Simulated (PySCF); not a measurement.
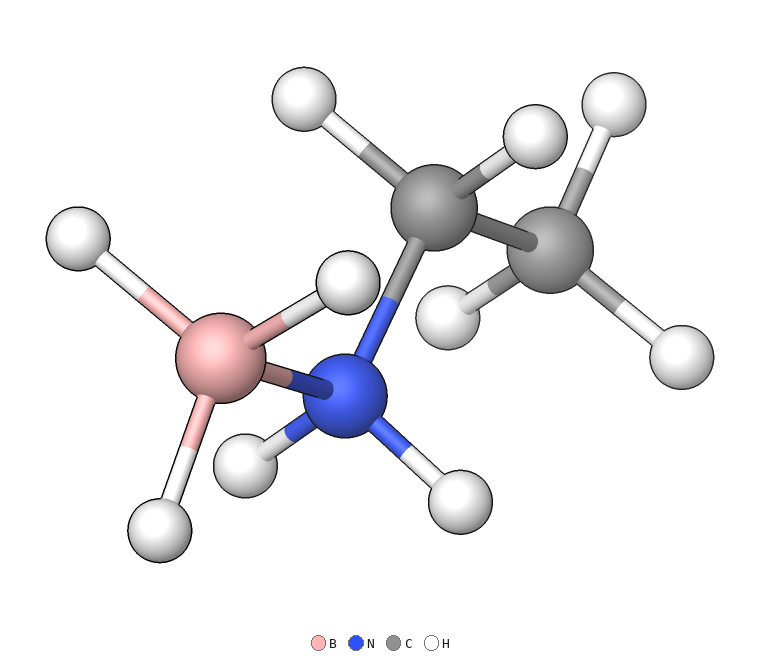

The picture shows a molecular structure as a ball-and-stick model.

Computed geometry: PBE0-D3(BJ)/def2-SVP optimisation. No frequency run is at hand to confirm it as a minimum.

> Which formula does it have?

C2H10BN, 14 atoms: 2 carbon, 10 hydrogen, 1 boron and 1 nitrogen.

> How many bonds of each kind are drawn?

5 C–H, 3 B–H, 2 N–H, 1 B–N, 1 C–N, 1 C–C.

The PBE0-D3(BJ)/def2-SVP geometry optimisation behind this (14 atoms in its input) took 15 s on one thread of Arm Neoverse V2, with a peak memory of 0.44 GiB. The host was shared with other jobs.
